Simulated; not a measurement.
# Zn on the In site in InP: how the atoms around it move

Zn on the In site in InP, a crystal with space group F4̄3m: neutral, in a supercell of 64 atoms whose total spin moment was set to 1 μB. The atoms were relaxed with PBE.

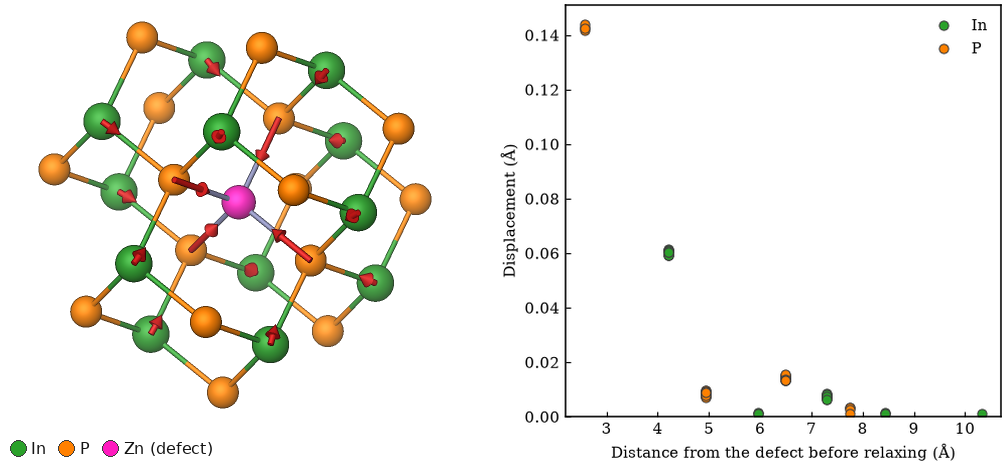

Left: the surroundings of the defect before relaxing, with arrows 10 times as long as the displacements. Right: how far each other atom moves.

The nearest neighbours of the Zn atom are four P. Their distance from it shrinks from 2.58 to 2.44 Å on average. The largest displacement of another atom is 0.14 Å; beyond 6.0 Å, half the shortest distance between a defect and its periodic image, no atom moves by more than 0.02 Å.

Run time: 2.9 min on 4 threads of Arm Neoverse V1, shared host (relaxation of atoms, PBE, spin-polarised, ZnIn31P32, 64 atoms, k-mesh 1×1×1, cutoff 420 eV).
